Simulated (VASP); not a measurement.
**RPA total energies of LiCl**

How do cheaper functionals compare with the RPA for LiCl, and at what cost? The scan starts from a database cell, scaled to the smallest volume of the series. The cell is of the rock-salt type, one of the forms listed for this formula. The start is a cell from a database of measured crystal structures.

Program: VASP 6.6.1. Level of theory: PBE; plane waves and PAW (Cl_GW, Li_GW), in the first sound run; inputs show where later runs differ. Results are calculated unless marked as measured.

The database entry behind the starting cell differs from later determinations by our own check (0.1 to 0.3 % short, probably kX units), so it need not match the best structure at ambient conditions.

## Step 1: Starting point

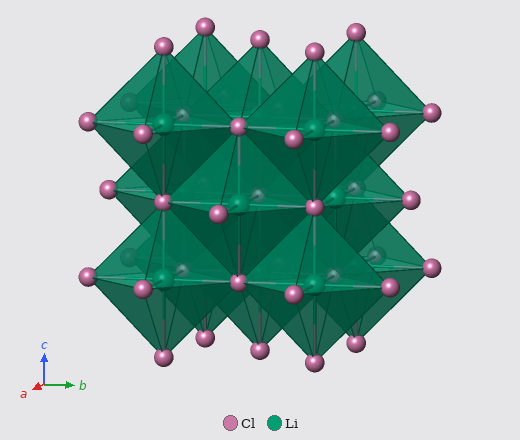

The starting structure, seen slightly off an axis (chlorine pink, lithium teal). This picture shows the conventional cell, with its axes. Some periodic images of atoms are drawn too.

Structure file:

```cif
data_structure
_symmetry_space_group_name_H-M 'P 1'
_symmetry_Int_Tables_number 1
_cell_length_a 3.5531
_cell_length_b 3.5531
_cell_length_c 3.5531
_cell_angle_alpha 60.000
_cell_angle_beta 60.000
_cell_angle_gamma 60.000
_cell_volume 31.72
loop_
_atom_site_label
_atom_site_type_symbol
_atom_site_fract_x
_atom_site_fract_y
_atom_site_fract_z
_atom_site_occupancy
Cl1 Cl 0.50000 0.50000 0.50000 1
Li2 Li 0.00000 0.00000 0.00000 1
```

## Step 2: Orbitals, volume ratio 0.94

RPA gives no stress here, so the energy is scanned over volumes, at one cutoff and mesh. Volumes are given as ratios to a reference cell, and this first cell is that cell scaled to 0.94. Each point starts from PBE orbitals, tightly converged.

Input file INCAR:

```
SYSTEM = LiCl
PREC = Accurate
ENCUT = 300
EDIFF = 1E-08
NELM = 100
ISMEAR = 0
SIGMA = 0.05
LREAL = .FALSE.
ALGO = Normal
GGA = PE
NBANDS = 10
LORBIT = 11
LWAVE = .TRUE.
LCHARG = .FALSE.
KPAR = 8
```

Input file POSCAR:

```
LiCl
1.0
    0.0000000000      2.5124130641      2.5124130641
    2.5124130641      0.0000000000      2.5124130641
    2.5124130641      2.5124130641      0.0000000000
Cl Li
1 1
Direct
    0.5000000000      0.5000000000      0.5000000000
    0.0000000000      0.0000000000      0.0000000000
```

Input file KPOINTS:

```
Automatic mesh
0
Gamma
4 4 4
0 0 0
```

PAW data sets: Cl_GW and Li_GW (PBE family, release 64).

Launch:

```console
> mpirun -np 8 vasp_std
```

What it wrote:

```text
[banner, memory and clock lines left out]
running    8 mpi-ranks, on    1 nodes
 distrk:  each k-point on    1 cores,    8 groups
 distr:  one band on    1 cores,    1 groups

 POSCAR found type information on POSCAR ClLi
 POSCAR found :  2 types and       2 ions
|                                                                             |
|           W    W    AA    RRRRR   N    N  II  N    N   GGGG   !!!           |
|           W    W   A  A   R    R  NN   N  II  NN   N  G    G  !!!           |
|           W    W  A    A  R    R  N N  N  II  N N  N  G       !!!           |
|           W WW W  AAAAAA  RRRRR   N  N N  II  N  N N  G  GGG   !            |
|           WW  WW  A    A  R   R   N   NN  II  N   NN  G    G                |
|           W    W  A    A  R    R  N    N  II  N    N   GGGG   !!!           |
|                                                                             |
|     For optimal performance we recommend to set                             |
|       NCORE = 2 up to number-of-cores-per-socket                            |
|     NCORE specifies how many cores store one orbital (NPAR=cpu/NCORE).      |
|     This setting can greatly improve the performance of VASP for DFT.       |
|     The default, NCORE=1 might be grossly inefficient on modern             |
|     multi-core architectures or massively parallel machines. Do your        |
|     Unfortunately you need to use the default for GW and RPA                |
|     calculations (for HF NCORE is supported but not extensively tested      |
|     yet).                                                                   |
|                                                                             |

 LDA part: xc-table for (Slater+PW92), standard interpolation
 POSCAR, INCAR and KPOINTS ok, starting setup
 FFT: planning ... GRIDC
 FFT: planning ... GRID_SOFT
 FFT: planning ... GRID
 WAVECAR not read
 entering main loop
       N       E                     dE             d eps       ncg     rms          rms(c)
DAV:   1     0.207057968561E+02    0.20706E+02   -0.31569E+03   160   0.461E+02
DAV:   2    -0.661768732886E+01   -0.27323E+02   -0.26995E+02   206   0.946E+01
DAV:   3    -0.738697851337E+01   -0.76929E+00   -0.76807E+00   198   0.194E+01
DAV:   4    -0.739873966261E+01   -0.11761E-01   -0.11760E-01   200   0.231E+00
DAV:   5    -0.739908173217E+01   -0.34207E-03   -0.34207E-03   208   0.339E-01    0.136E+00
DAV:   6    -0.733886762301E+01    0.60214E-01   -0.15827E-01   180   0.202E+00    0.679E-01
DAV:   7    -0.734040123357E+01   -0.15336E-02   -0.45112E-02   192   0.116E+00    0.309E-01
DAV:   8    -0.734430796904E+01   -0.39067E-02   -0.51438E-03   184   0.544E-01    0.267E-02
DAV:   9    -0.734433651022E+01   -0.28541E-04   -0.52017E-05   198   0.562E-02    0.132E-02
DAV:  10    -0.734436205846E+01   -0.25548E-04   -0.27227E-05   186   0.372E-02    0.395E-03
DAV:  11    -0.734436027415E+01    0.17843E-05   -0.26590E-06   216   0.915E-03    0.182E-03
DAV:  12    -0.734436044894E+01   -0.17479E-06   -0.23737E-07   198   0.350E-03    0.179E-04
DAV:  13    -0.734436052688E+01   -0.77942E-07   -0.78988E-09   154   0.605E-04    0.184E-05
DAV:  14    -0.734436055280E+01   -0.25924E-07   -0.33800E-10   108   0.139E-04    0.720E-06
DAV:  15    -0.734436055897E+01   -0.61697E-08   -0.62351E-11   102   0.580E-05
   1 F= -.73443606E+01 E0= -.73443606E+01  d E =-.240936E-15
 writing wavefunctions
```

Run time: 2 s. Hardware: 8 MPI ranks of AMD EPYC 7R43, shared host; peak memory 0.63 GiB; 9.8 s of CPU time.

Lines that name or quote the potential files are left out of all logs, and their timing lines are given in words.

Parts of OUTCAR (step 2):

```text
ion  position               nearest neighbor table
   1  0.500  0.500  0.500-   2 2.51   2 2.51   2 2.51   2 2.51   2 2.51   2 2.51
   2  0.000  0.000  0.000-   1 2.51   1 2.51   1 2.51   1 2.51   1 2.51   1 2.51

  LATTYP: Found a face centered cubic cell.
 ALAT       =     5.0248261282

 Subroutine GETGRP returns: Found 48 space group operations
 (whereof 48 operations were pure point group operations)

The static configuration has the point symmetry O_h .

 Found      8 irreducible k-points:

   k-points           NKPTS =      8   k-points in BZ     NKDIM =      8   number of bands    NBANDS=     10

   dimension x,y,z NGX =    20 NGY =   20 NGZ =   20
   dimension x,y,z NGXF=    40 NGYF=   40 NGZF=   40

   ENCUT  =  300.0 eV  22.05 Ry    4.70 a.u.   5.02  5.02  5.02*2*pi/ulx,y,z

   NELECT =       8.0000    total number of electrons

 k-points in reciprocal lattice and weights: Automatic mesh
   0.00000000  0.00000000  0.00000000       0.016
   0.25000000  0.00000000  0.00000000       0.125
   0.50000000  0.00000000  0.00000000       0.062
   0.25000000  0.25000000  0.00000000       0.094
   0.50000000  0.25000000  0.00000000       0.375
  -0.25000000  0.25000000  0.00000000       0.188
   0.50000000  0.50000000  0.00000000       0.047
  -0.25000000  0.50000000  0.25000000       0.094

 average (electrostatic) potential at core
       1 -84.3691       2  -3.3826

 E-fermi :  -0.2790

 k-point     1 :       0.0000    0.0000    0.0000
  band No.  band energies     occupation
      1     -14.1921      2.00000
      2      -0.5498      2.00000
      3      -0.5498      2.00000
      4      -0.5498      2.00000
      5       6.1387      0.00000
      6      11.3395      0.00000
      7      11.3395      0.00000
      8      11.3395      0.00000
      9      14.0600      0.00000
    ...

 k-point     2 :       0.2500    0.0000    0.0000
  band No.  band energies     occupation
      1     -13.8819      2.00000
      2      -2.2769      2.00000
      3      -0.7029      2.00000
      4      -0.7029      2.00000
      5       6.8880      0.00000
      6      10.1580      0.00000
      7      10.1580      0.00000
      8      10.6718      0.00000
      9      13.4033      0.00000
    ...

 k-point     3 :       0.5000    0.0000    0.0000
  band No.  band energies     occupation
      1     -13.5272      2.00000
      2      -3.6352      2.00000
      3      -0.8384      2.00000
      4      -0.8384      2.00000
      5       6.2550      0.00000
      6       8.9240      0.00000
      7       8.9240      0.00000
      8      13.0603      0.00000
      9      16.5220      0.00000
    ...

  Total        0.5146887      0.5146887      0.5146887     -0.0000000      0.0000000     -0.0000000
  in kB       25.9987292     25.9987292     25.9987292     -0.0000000      0.0000000     -0.0000000
  external PRESSURE =      25.9987292 kB  Pullay stress =       0.0000000 kB

  energy-cutoff  :      300.00
  volume of cell :       31.72
      direct lattice vectors                 reciprocal lattice vectors
     0.000000000  2.512413064  2.512413064    -0.199011861  0.199011861  0.199011861
     2.512413064  0.000000000  2.512413064     0.199011861 -0.199011861  0.199011861
     2.512413064  2.512413064  0.000000000     0.199011861  0.199011861 -0.199011861

 POSITION                                       TOTAL-FORCE (eV/Angst)
 -----------------------------------------------------------------------------------
      2.51241      2.51241      2.51241        -0.000000      0.000000     -0.000000
      0.00000      0.00000      0.00000         0.000000     -0.000000      0.000000
 -----------------------------------------------------------------------------------
    total drift:                                0.000000      0.000000      0.000000

  FREE ENERGIE OF THE ION-ELECTRON SYSTEM (eV)
  ---------------------------------------------------
  free  energy   TOTEN  =        -7.3443605590 eV

  energy  without entropy=       -7.3443605590  energy(sigma->0) =       -7.34436056

 total charge
# of ion       s       p       d       tot
------------------------------------------
    1        1.573   3.562   0.006   5.141
    2        0.087   0.168   0.042   0.297
--------------------------------------------------
tot          1.661   3.730   0.048   5.439

[... 3 further parts left out ...]
```

The gap is read on the k-mesh alone, so it is an upper bound where the band edges lie off the mesh.

A gap read on the k-mesh alone can miss the band edges.

Numbers from this step:

```
free energy (TOTEN)            : -7.344 eV
Fermi energy                   : -0.279 eV
pressure                       : 2.600 GPa
gap on the k-mesh              : 6.689 eV
least direct gap on the k-mesh : 6.689 eV
```

## Step 3: Exact exchange, volume ratio 0.94

This step: Hartree-Fock energy on PBE orbitals; plane waves and PAW (Cl_GW, Li_GW) (VASP 6.6.1).

The Hartree-Fock energy is evaluated once on these orbitals (ALGO = Eigenval, NELM = 1), without letting them relax. It uses the mesh of the correlation step, and the total energy is their sum.

Input file INCAR:

```
SYSTEM = LiCl
PREC = Accurate
ENCUT = 300
ISMEAR = 0
SIGMA = 0.05
LREAL = .FALSE.
GGA = PE
NBANDS = 10
ALGO = Eigenval
NELM = 1
LHFCALC = .TRUE.
AEXX = 1
ALDAC = 0
AGGAC = 0
PRECFOCK = Normal
LWAVE = .FALSE.
LCHARG = .FALSE.
```

POSCAR is that of step 2.

KPOINTS is that of step 2.

The run starts from files that an earlier step left in the folder.

Launch:

```console
> mpirun -np 8 vasp_std
```

What it wrote:

```text
[banner, memory and clock lines left out]
running    8 mpi-ranks, on    1 nodes
 distrk:  each k-point on    8 cores,    1 groups
 distr:  one band on    1 cores,    8 groups

 POSCAR found type information on POSCAR ClLi
 POSCAR found :  2 types and       2 ions
 [... a notice as in an earlier step ...]

 LDA part: xc-table for (Slater+PW92), standard interpolation
|                                                                             |
|           W    W    AA    RRRRR   N    N  II  N    N   GGGG   !!!           |
|           W    W   A  A   R    R  NN   N  II  NN   N  G    G  !!!           |
|           W    W  A    A  R    R  N N  N  II  N N  N  G       !!!           |
|           W WW W  AAAAAA  RRRRR   N  N N  II  N  N N  G  GGG   !            |
|           WW  WW  A    A  R   R   N   NN  II  N   NN  G    G                |
|           W    W  A    A  R    R  N    N  II  N    N   GGGG   !!!           |
|                                                                             |
|     The number of bands has been changed from the values supplied in        |
|     The orbitals not found in the WAVECAR file will be initialized with     |
|     random numbers, which is usually adequate. For correlated               |
|     calculations, however, you should redo the groundstate calculation.     |
|     I found NBANDS = 10. Now, NBANDS = 16.                                  |
|                                                                             |

 found WAVECAR, reading the header
  number of bands has changed, file:    10 present:    16
  trying to continue reading WAVECAR, but it might fail
 POSCAR, INCAR and KPOINTS ok, starting setup
 FFT: planning ... GRIDC
 FFT: planning ... GRID_SOFT
 FFT: planning ... GRID
 reading WAVECAR
 random initialization beyond band           10
 the WAVECAR file was read successfully
 initial charge from wavefunction
 entering main loop
       N       E                     dE             d eps       ncg     rms          rms(c)
EIG:   1    -0.125243063957E+02   -0.12524E+02    0.00000E+00     0   0.000E+00
   1 F= -.12524306E+02 E0= -.12524306E+02  d E =-.174440E-10
```

Wall time 5 s (8 MPI ranks); peak memory 0.55 GiB; 33 s of CPU time.

Parts of OUTCAR (step 3):

```text
The static configuration has the point symmetry O_h .

 Found      8 irreducible k-points:

   k-points           NKPTS =      8   k-points in BZ     NKDIM =     64   number of bands    NBANDS=     16

   NELECT =       8.0000    total number of electrons

  exchange ACFDT corr.  =        -0.00000000  see jH, gK, PRB 81, 115126

 E-fermi :  -0.3368

 k-point     1 :       0.0000    0.0000    0.0000
  band No.  band energies     occupation
      1     -23.6337      2.00000
      2      -4.7555      2.00000
      3      -4.7555      2.00000
      4      -4.7555      2.00000
      5      10.7683      0.00000
      6      16.6845      0.00000
      7      16.6845      0.00000
      8      16.6845      0.00000
      9      20.2777      0.00000
    ...

 k-point     2 :       0.2500    0.0000    0.0000
  band No.  band energies     occupation
      1     -23.2080      2.00000
      2      -7.0233      2.00000
      3      -4.9630      2.00000
      4      -4.9630      2.00000
      5      11.5906      0.00000
      6      15.5002      0.00000
      7      15.5002      0.00000
      8      16.0453      0.00000
      9      19.3076      0.00000
    ...

 POSITION                                       TOTAL-FORCE (eV/Angst)
 -----------------------------------------------------------------------------------
      2.51241      2.51241      2.51241         0.000000     -0.000000      0.000000
      0.00000      0.00000      0.00000        -0.000000      0.000000     -0.000000
 -----------------------------------------------------------------------------------
    total drift:                               -0.000000     -0.000000     -0.000000

  FREE ENERGIE OF THE ION-ELECTRON SYSTEM (eV)
  ---------------------------------------------------
  free  energy   TOTEN  =       -12.5243063957 eV

  energy  without entropy=      -12.5243063957  energy(sigma->0) =      -12.52430640

[... 7 parts as in an earlier step ...]

[... 5 further parts left out ...]
```

The k-mesh is coarse for unscreened exact exchange, which converges slowly with it.

This step gave:

* free energy (TOTEN): -12.52 eV

The Hartree-Fock energy on these orbitals is -6.2622 eV an atom.

## Step 4: Empty bands, volume ratio 0.94

This step: PBE; plane waves and PAW (Cl_GW, Li_GW) (VASP 6.6.1).

ALGO = Exact makes the empty bands from the converged ground state in one step. LOPTICS writes the k-derivatives of the orbitals (WAVEDER), which give the long-wavelength limit of the screening.

Input file INCAR:

```
SYSTEM = LiCl
PREC = Accurate
ENCUT = 300
ISMEAR = 0
SIGMA = 0.05
LREAL = .FALSE.
GGA = PE
NBANDS = 384
ALGO = Exact
NELM = 1
LWAVE = .TRUE.
LCHARG = .FALSE.
LOPTICS = .TRUE.
NEDOS = 1000
CSHIFT = 0.1
```

POSCAR is that of step 3.

KPOINTS is that of step 3.

Launch:

```console
> mpirun -np 8 vasp_std
```

What it wrote:

```text
[banner, memory and clock lines left out]
running    8 mpi-ranks, on    1 nodes
 distrk:  each k-point on    8 cores,    1 groups
 distr:  one band on    1 cores,    8 groups

 POSCAR found type information on POSCAR ClLi
 POSCAR found :  2 types and       2 ions
 [... a notice as in an earlier step ...]

 LDA part: xc-table for (Slater+PW92), standard interpolation
 found WAVECAR, reading the header
  number of bands has changed, file:    10 present:   384
  trying to continue reading WAVECAR, but it might fail
 POSCAR, INCAR and KPOINTS ok, starting setup
 FFT: planning ... GRIDC
 FFT: planning ... GRID_SOFT
 FFT: planning ... GRID
 reading WAVECAR
 random initialization beyond band           10
 the WAVECAR file was read successfully
 initial charge from wavefunction
 entering main loop
       N       E                     dE             d eps       ncg     rms          rms(c)
DIA:   1    -0.734436056102E+01   -0.73444E+01    0.00000E+00     0   0.000E+00
   1 F= -.73443606E+01 E0= -.73443606E+01  d E =-.124141E-13
 writing wavefunctions
 optical routines
 imaginary and real dielectric function
 recalculating local potential from charge density
 direction            1
 direction            2
 direction            3
```

Wall time 2.6 s (8 MPI ranks); peak memory 0.61 GiB.

From OUTCAR (step 4):

```text
The static configuration has the point symmetry O_h .

 Found      8 irreducible k-points:

   k-points           NKPTS =      8   k-points in BZ     NKDIM =      8   number of bands    NBANDS=    384

   NELECT =       8.0000    total number of electrons

 E-fermi :  -0.2979

  Total        0.5146881      0.5146881      0.5146881     -0.0000000     -0.0000000      0.0000000
  in kB       25.9986988     25.9986988     25.9986988     -0.0000000     -0.0000000      0.0000000
  external PRESSURE =      25.9986988 kB  Pullay stress =       0.0000000 kB

  FREE ENERGIE OF THE ION-ELECTRON SYSTEM (eV)
  ---------------------------------------------------
  free  energy   TOTEN  =        -7.3443605610 eV

  energy  without entropy=       -7.3443605610  energy(sigma->0) =       -7.34436056

 plasma frequency squared (from intraband transitions) (eV^2)
  --------------------------------------------------------------------------------------
       0.000      -0.000       0.000
      -0.000       0.000      -0.000
       0.000      -0.000       0.000

[... 15 parts as in an earlier step ...]
```

WAVECAR now holds 384 bands for 8 electrons. Its independent-particle dielectric tensor has xx, yy, zz = 3.4, 3.4, 3.4 on this mesh, which isn't tested for convergence in mesh or bands and lacks local fields.

[end of part 1 of 6]

[Lines on the potential files, build, host, timing and source positions are cut from VASP's logs without a mark.]

[Logs are printed without paths, hosts, clocks, repeated set-up lines and the standing remarks that a program may print on its own settings, such as how far it seeks lower states.]

[Hosts, paths, dates, database ids (printed as entryN), source tags and the programs' standing remarks are cut or masked in the printed files.]

[Pressures printed for these runs are not shown converged in the cutoff: they can be off by several GPa and have the wrong sign.]
